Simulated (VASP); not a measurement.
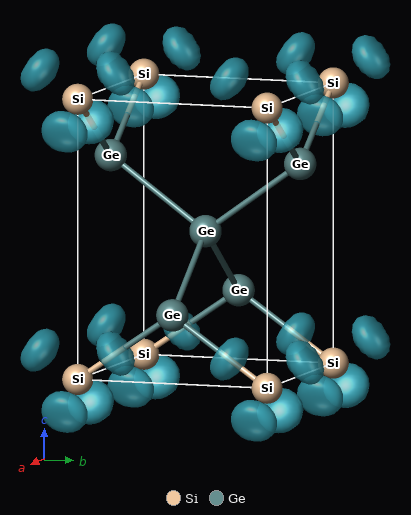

*SiGe3. Isosurface of the electron localisation function at 0.85 (cyan), seen slightly off an axis. Core shells and regions of very low density are left out. Sticks mark near contacts.*

Space group P-4m2; a generated structure, not necessarily the stable one; changed on purpose from its base cell (hydrostatic strain +2.6%); computed pressure about −3 GPa in this cell.

These are results of VASP 6.6.1, Kohn-Sham DFT of a periodic cell, PBE, VASP PAW PBE potentials, recommended, not measurements.

In a PAW calculation such maps are meaningful between the atoms, not at the nuclei.

```
Si Ge
1.0
     4.07392    0.00000    0.00000
     0.00000    4.07392    0.00000
     0.00000    0.00000    5.74052
Si Ge
1 3
Direct
  0.00000 0.00000 0.00000
  0.00000 0.50000 0.24429
  0.50000 0.50000 0.50000
  0.50000 0.00000 0.75571
```

Q: What do the ELF domains correspond to?

A: The ELF exceeds this value in four regions between bonded Ge–Si atoms (shared pairs), counted in one cell of 4 atoms. Any copies at cell faces, edges or corners count once.

Values along some short contacts:
Si–Ge (2.47 Å): the ELF peaks at about 0.90 between the atoms, as expected for a covalent bond. Ge–Ge (2.51 Å): the ELF peaks at about 0.80 between the atoms (a covalent bond).

The PBE single point behind this (4 atoms in its input) took 1.7 min on one MPI rank of Intel Xeon Platinum 8488C (Sapphire Rapids). The command was `mpirun -np 1 vasp_std > vasp.out`. The host was shared with other jobs.
